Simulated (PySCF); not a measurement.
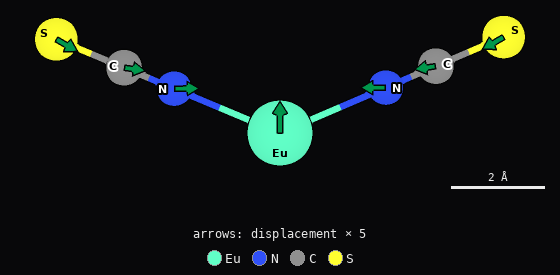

This is a relaxation of EuC$_{2}$N$_{2}$S$_{2}$. The starting structure is drawn; green arrows show the displacements, 5 times their true length. The two geometries are superimposed by the best rigid fit.

The picture is a ball-and-stick view, seen at a tilt.

The calculation used RKS PBE0, Eu lcecp-0-SVP with ECP53, N def2-SVP, C def2-SVP, S def2-SVP; non-relativistic Hamiltonian with scalar-relativistic core potentials; density fitting in PySCF. Settings: symmetry kept (C2v).

What happened in the run?

After 4 geometry steps the energy has fallen by 0.267 eV. The largest force component goes from 1.7 to 0.012 eV/Å. The atom that moves furthest after the best rigid fit is the Eu atom (0.15 Å). By element the largest moves are Eu 0.15 Å, S 0.11 Å, N 0.11 Å, C 0.10 Å. Among the contacts that change: Eu–N 2.516 → 2.352 Å, C–S 1.610 → 1.592 Å, C–N 1.190 → 1.199 Å. Among the angles between lasting bonds that change: N–Eu–N 131.8° → 136.2°.

The PySCF run behind this (7 atoms in its input) took 45 s on 2 threads of AMD EPYC 7R43 (Zen 3). The host was shared, so the time is rough.
